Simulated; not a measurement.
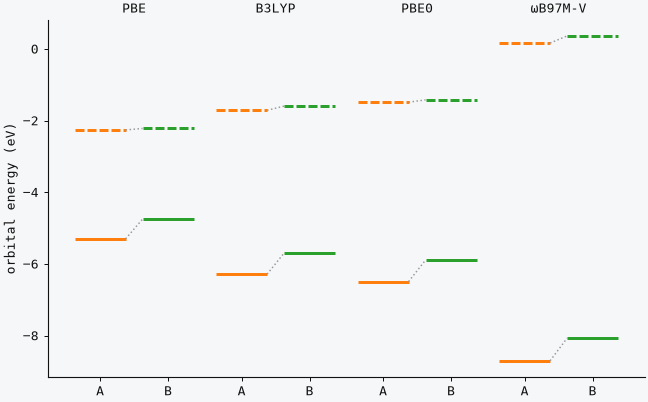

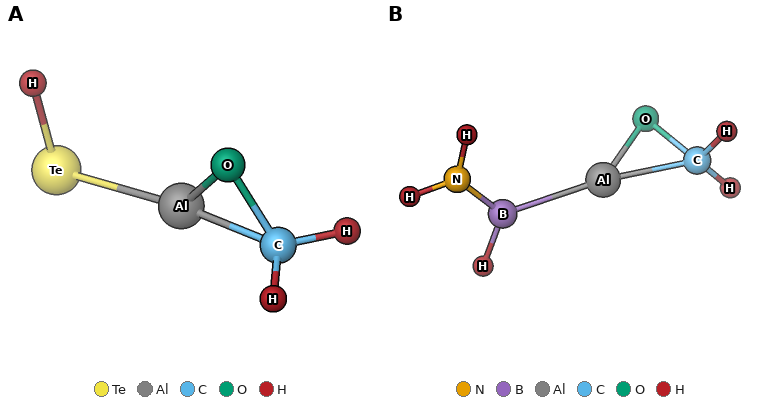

One change: A, CH₃AlOTe (SMILES [TeH][Al]1[CH2][O]1), becomes B, CH₅AlBNO (SMILES N[BH][Al]1[CH2][O]1). TeH on Al is replaced by BNH₃ (bound through B). HOMO (solid) and LUMO (dashed) computed in def2-TZVPP at PBE0-D4/def2-TZVP geometries, both minima by their frequencies, gas phase. Empty levels above zero depend strongly on the basis.

### What does the change do to HOMO and LUMO?

PBE: the HOMO rises by 0.55 eV, the LUMO rises by 0.04 eV, and the separation goes from 3.04 to 2.53 eV. B3LYP: the HOMO rises by 0.59 eV, the LUMO rises by 0.12 eV, and the separation goes from 4.57 to 4.10 eV. PBE0: the HOMO rises by 0.60 eV, the LUMO rises by 0.06 eV, and the separation goes from 5.01 to 4.47 eV. ωB97M-V: the HOMO rises by 0.63 eV, the LUMO rises by 0.20 eV, and the separation goes from 8.87 to 8.44 eV.

### Do the functionals agree on the effect?

They agree on the direction for both levels; the HOMO shift lies between 0.55 and 0.63 eV and the LUMO shift between 0.04 and 0.20 eV, while the separations themselves differ by up to 5.9 eV between functionals.

Known limits of this run: core potentials past krypton; spin-orbit coupling is left out, and with Te it can shift these values; one conformer of each flexible molecule.
